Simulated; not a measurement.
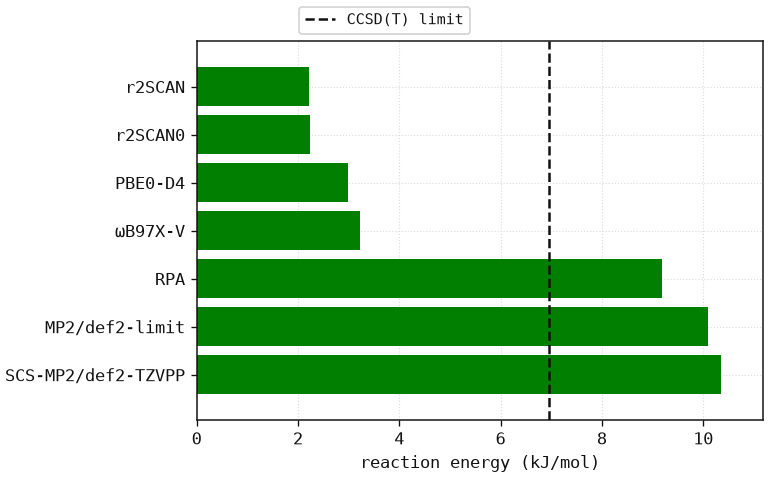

Electronic reaction energy of C₄H₄BrN (Brc1ccc[nH]1) + HCl (Cl) → C₄H₄ClN (Clc1ccc[nH]1) + HBr (Br) (SMILES in brackets) at several levels (functionals in def2-TZVPP unless a basis is named), isolated molecules at PBE0-D4 triple-zeta geometries, minima by their frequencies, no zero-point or thermal terms. The line is frozen-core CCSD(T) at the basis limit (MP2 extrapolated from triple and quadruple zeta, plus CCSD(T) less MP2 in a smaller set). RPA holds a correlation term that converges slowly with the basis, so part of the distance to the limit is basis error. No dispersion term is added to r2SCAN and r2SCAN0. The distance of SCS-MP2/def2-TZVPP to the limit includes basis error.

Which level comes closest to the line (CCSD(T) limit), and which misses most?

Answer. Closest RPA (9.2 kJ/mol), against 7.0 kJ/mol; farthest r2SCAN (2.2 kJ/mol).

Give the values.

Answer.
| level | kJ/mol | less CCSD(T) limit |
| --- | --- | --- |
| r2SCAN | 2.2 | −4.7 |
| r2SCAN0 | 2.2 | −4.7 |
| PBE0-D4 | 3.0 | −4.0 |
| ωB97X-V | 3.2 | −3.7 |
| RPA | 9.2 | 2.2 |
| MP2/def2-limit | 10.1 | 3.1 |
| SCS-MP2/def2-TZVPP | 10.4 | 3.4 |
| CCSD(T) limit | 7.0 | 0.0 |

Known limits of this run: no scalar relativity up to krypton; outer-core shells are correlated without core-valence functions, which makes the correlated values less sure.
